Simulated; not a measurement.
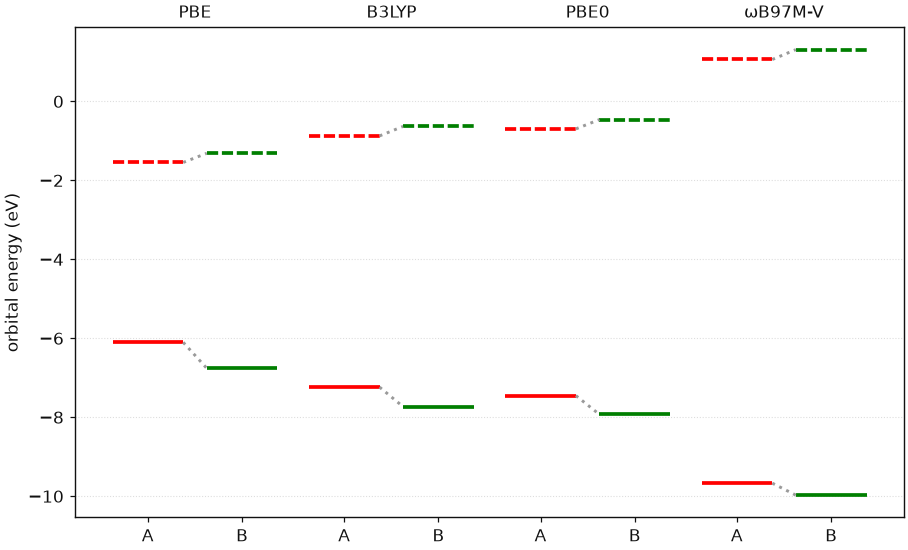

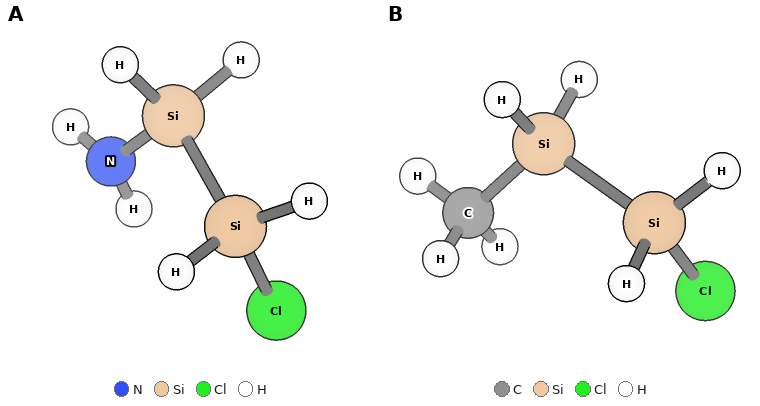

One change: A, Si₂NH₆Cl (SMILES N[SiH2][SiH2]Cl), becomes B, CH₇ClSi₂ (SMILES C[SiH2][SiH2]Cl). NH₂ on Si is replaced by CH₃. HOMO (solid) and LUMO (dashed) computed in def2-TZVPP at PBE0-D4/def2-TZVP geometries, both minima by their frequencies, gas phase. Empty levels above zero depend strongly on the basis.

> What does the change do to HOMO and LUMO?

PBE: the HOMO falls by 0.66 eV, the LUMO rises by 0.23 eV, and the separation goes from 4.56 to 5.45 eV. B3LYP: the HOMO falls by 0.50 eV, the LUMO rises by 0.24 eV, and the separation goes from 6.36 to 7.10 eV. PBE0: the HOMO falls by 0.48 eV, the LUMO rises by 0.24 eV, and the separation goes from 6.76 to 7.47 eV. ωB97M-V: the HOMO falls by 0.30 eV, the LUMO rises by 0.25 eV, and the separation goes from 10.73 to 11.28 eV.

> Do the functionals agree on the effect?

They agree on the direction for both levels; the HOMO shift lies between −0.66 and −0.30 eV and the LUMO shift between 0.23 and 0.25 eV, while the separations themselves differ by up to 6.2 eV between functionals.

Known limits of this run: one conformer of each flexible molecule.
